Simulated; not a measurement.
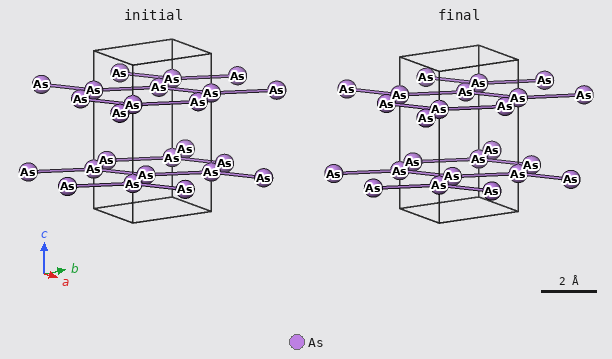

The structure of crystalline As (built on the graphite_194 type) (coarse preliminary run) before (left) and after (right) a relaxation, at one scale.

A ball-and-stick model of the cell of the calculation, seen slightly off an axis.

Case: graphite type (P6_3/mmc, No. 194).

The calculation used DFT r2SCAN, scalar-relativistic, plane waves, PAW.

The input:
```yaml
crystal:
  lattice:
    - [4.3760851991, 0.0, 0.0]
    - [-2.1880425996, 3.7898009516, 0.0]
    - [0.0, 0.0, 5.8116620006]
  atoms:
    - { symbol: As, position: [0.0, 0.0, 0.25] }
    - { symbol: As, position: [0.0, 0.0, 0.75] }
    - { symbol: As, position: [0.3333333333, 0.6666666667, 0.75] }
    - { symbol: As, position: [0.6666666667, 0.3333333333, 0.25] }
basis:
  ecutwfc: 500
kpoints:
  mp_grid: { grid: [6, 6, 4] }
hamiltonian:
  xc: r2scan
scf:
  occupations: { method: gaussian, width: 0.1 }
  lower_state_search: "off"
output:
  forces: true
  stress: true
  eigenvalues: true
relax:
  adjacent_minimum: "off"
  f_tol: 0.04
  max_steps: 70
  cell: { stress_tol: 0.4 }
```

Question: Describe what moved and what it gained.

Answer: No atom moves by more than 0.005 Å relative to the cell. Cell: a = b 4.376 → 4.409 Å (+0.7 %), c 5.812 → 5.584 Å (−3.9 %). Volume −2.5 %. Some distances before and after: As1–As4 2.527 → 2.545 Å. The space group stays P6_3/mmc (No. 194). The energy falls by 6.3 meV per atom in 2 accepted moves (3 points after the start). All forces vanish by symmetry, so only the cell relaxes. Pressure: −0.30 GPa at the start and −0.24 GPa at the end. The SCF was repeated once at an unchanged geometry on a basis and grid sized afresh for the cell, which shifted the energy by less than 0.05 meV per atom at most. The run took roughly 30 core-seconds on a shared host.
